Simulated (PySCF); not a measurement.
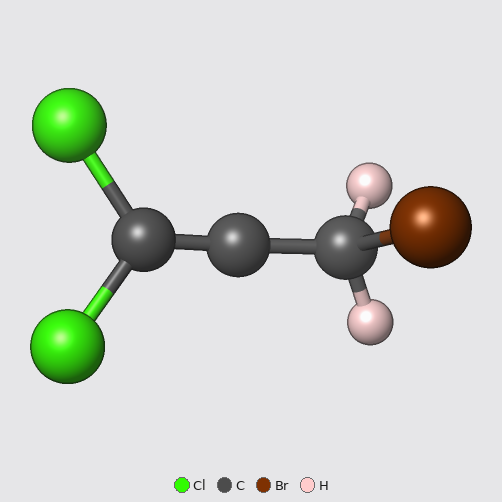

The species is neutral and a spin doublet. The computed structure is the end point of a GFN2-xTB optimisation. No frequency run is at hand to confirm it as a minimum. Properties computed with UKS B3LYP, def2-TZVP-core on Br, pcH-1 on C Cl H, non-relativistic (PySCF 2.14.0).

Q: What is the isotropic g value?

A: 2.00013.

Q: Estimate the ⟨S²⟩ of the determinant.

A: 0.758.

The geometry is semi-empirical. Around Br such bond lengths and angles can be off by a tenth of an ångström or more and by several degrees, and values that hang on the shape move with them.

Run time: the PySCF run behind this (8 atoms in its input) took 2.2 min (wall time) on one thread of Arm Neoverse V1, with a peak memory of 1.1 GiB. The host was shared with other jobs.
